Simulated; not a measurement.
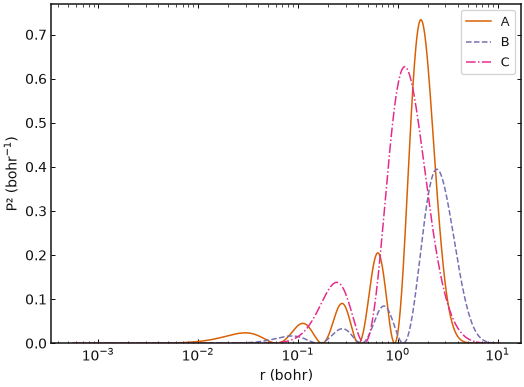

System: Th with charge +1.25, configuration [Rn] 5f1 6d1.75 (5f: 0.5 up, 0.5 down, 6d: 1 up, 0.75 down). Computed with the in-house radial solver: scalar-relativistic Kohn-Sham, r2SCAN, spin-polarised, spherical densities, finite nucleus.

```
Z 90
configuration [Rn] 5f0.5 5f0.5 6d1 6d0.75
relativity scalar-relativistic
functional r2scan,r2scan
spin polarised
nucleus finite rms 5.7848 fm
c 137.035999084
```

The run was one of a batch (task.json lists them), launched with:
```bash
python run_ks.py task.json out
```

The plot shows the radial probability densities P² of 5f up, 6d up and 6p up.

### Which curve belongs to which orbital?

A is 6p up; B is 6d up; C is 5f up. 5f up: outer maximum at 1.17 bohr, ⟨r⟩ = 1.74 bohr, 1 node, eigenvalue −7.29 eV; 6p up: outer maximum at 1.70 bohr, ⟨r⟩ = 1.92 bohr, 4 nodes, eigenvalue −28.7 eV; 6d up: outer maximum at 2.46 bohr, ⟨r⟩ = 3.07 bohr, 3 nodes, eigenvalue −8.37 eV.

Time and hardware: the run behind this took 0.42 s on one thread of Arm Neoverse N1. The host was shared with other jobs, which can slow a run.
